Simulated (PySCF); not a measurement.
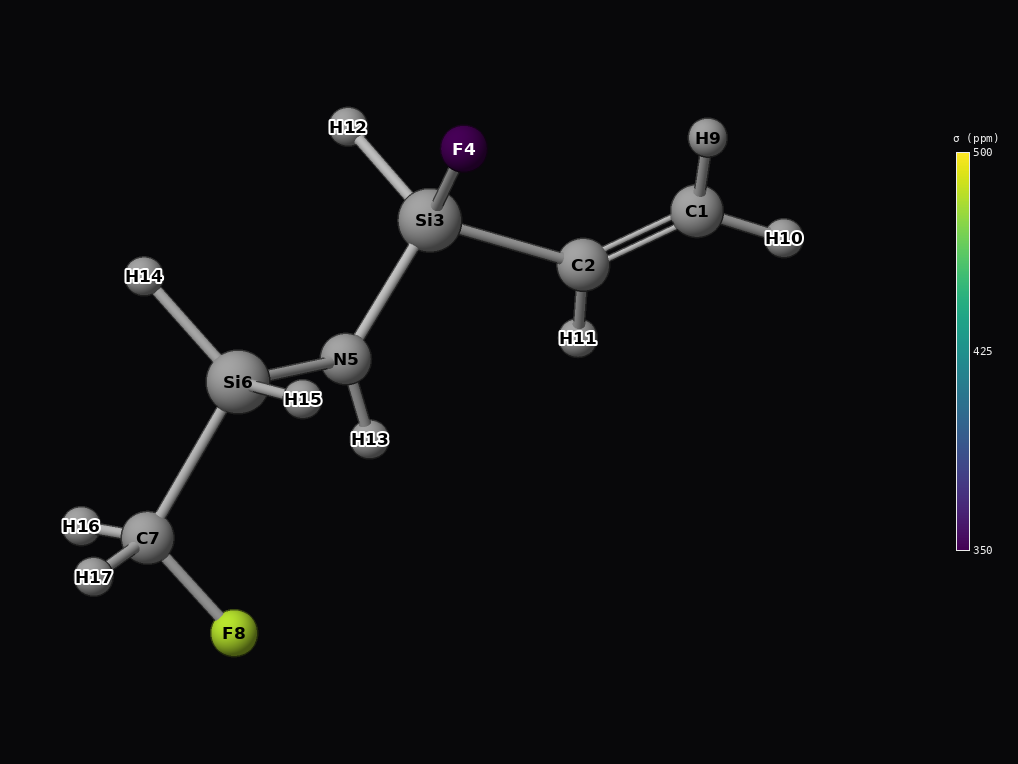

Atoms are coloured by their isotropic NMR shieldings (F only, the others grey). Computed geometry: GFN2-xTB optimisation. No frequency run is at hand to confirm it as a minimum. Properties computed with GIAO PBE0/pcSseg-1 NMR shielding, non-relativistic, gas phase (PySCF 2.14.0).

List the isotropic NMR shieldings of the F atoms.

| atom | σ (ppm) |
| --- | --- |
| F4 | 350.4 |
| F8 | 482.9 |

The geometry is semi-empirical. Around Si such bond lengths and angles can be off by a tenth of an ångström or more and by several degrees, and values that hang on the shape move with them.

Cost: the PBE0/pcSseg-1 NMR shielding run behind this (17 atoms in its input) needed 57 s of wall time on one thread of Arm Neoverse N1, with a peak memory of 0.85 GiB. The host was shared with other jobs, which can slow a run.
